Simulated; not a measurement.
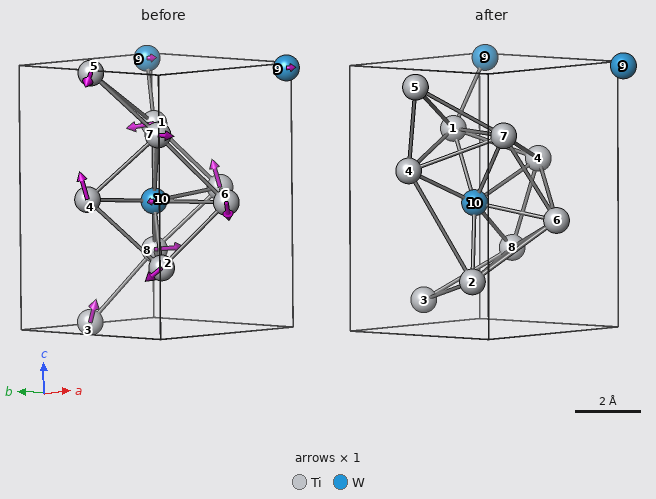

The structure of solid Ti4W (a generated structure, set up in P1) (coarse preliminary run) before (left) and after (right) a relaxation, at one scale. The purple arrows give the displacements (the part carried along by the change of the cell is left out), at their true length.

A ball-and-stick model of the cell of the calculation, seen from a free direction.

The calculation used DFT PBE, scalar-relativistic, plane waves, PAW. Settings: plane-wave cutoff 420 eV; k-point mesh 4 × 4 × 4; occupations gaussian; smearing width 0.2 eV; no spin polarisation; cell and atoms relaxed; force threshold 0.025 eV/Å; at most 60 steps.

**Describe what moved and what it gained.**

The run was cut off at its time limit before the relaxation converged, so the last structure is only a point on the way. The largest move relative to the cell is that of Ti8, 1.01 Å along [3 −1 0]. Largest moves by element: Ti 1.01 Å, W 0.33 Å. Cell: a 5.015 → 4.780 Å (−4.7 %), b 5.253 → 5.110 Å (−2.7 %), c 8.262 → 8.296 Å (+0.4 %), α 89.4° → 89.9°, β 89.1° → 88.2°, γ 110.9° → 115.0°. Volume −9.7 %. Near-neighbour distances that change, for instance: Ti2–Ti8 4.349 → 2.883 Å, Ti1–Ti7 4.214 → 2.757 Å, Ti3–Ti8 4.196 → 2.822 Å, Ti2–Ti3 4.129 → 2.826 Å. New bonds form: Ti1–Ti4 (4.07 → 3.04 Å), Ti1–Ti7 (4.21 → 2.76 Å), Ti2–Ti3 (4.13 → 2.83 Å), Ti2–Ti8 (4.35 → 2.88 Å). The space group stays P1 (No. 1). After 7 geometry steps the energy has fallen by 635 meV per atom. The largest force component goes from 2.5 to 0.69 eV/Å. Pressure: 4.67 GPa at the start and 0.68 GPa at the end. Cost: 9.7 min on 1 thread of Arm Neoverse V1 (shared host), peak memory 0.74 GiB.
